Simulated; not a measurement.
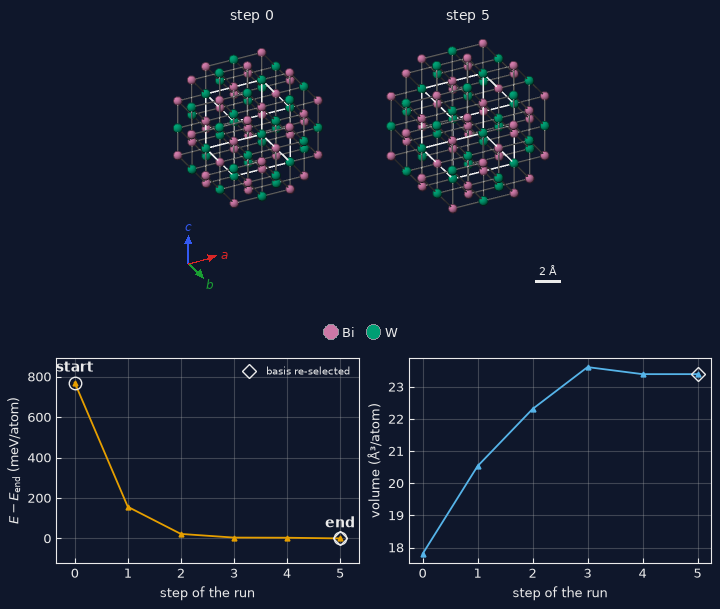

First and last geometry of a relaxation of crystalline BiW (a generated structure, set up in Fm-3m) (coarse preliminary run), with the history of the run. Style: ball-and-stick. Shown: the conventional cell (4 times the calculation's cell), from a free direction. Lengths and directions refer to the drawn axes.

Theory: DFT PBE, scalar-relativistic, plane waves, PAW. (plane-wave cutoff 420 eV; k-point mesh 6 × 6 × 6; occupations gaussian; smearing width 0.1 eV; no spin polarisation; cell and atoms relaxed; force threshold 0.05 eV/Å; at most 80 steps)

> Did the run converge, and what did it change?

It converged. Over 4 accepted moves (5 points after the start) the energy falls by 770 meV per atom. All forces vanish by symmetry, so only the cell relaxes. The pressure goes from 56.97 to 0.26 GPa. The SCF was repeated once at an unchanged geometry on a basis and grid sized afresh for the cell, which shifted the energy by 3.4 meV per atom at most. The atoms keep their places relative to the cell (all moves are under 0.005 Å). The volume changes by +31.4 %, with a = b = c 5.222 → 5.720 Å (+9.5 %). Among the contacts that change: Bi–W 2.611 → 2.860 Å. The space group stays Fm-3m (No. 225).

Cost: the PBE cell relaxation behind this (2 atoms in its input) took 6.7 s on one thread (processor not recorded). The program was a development build.
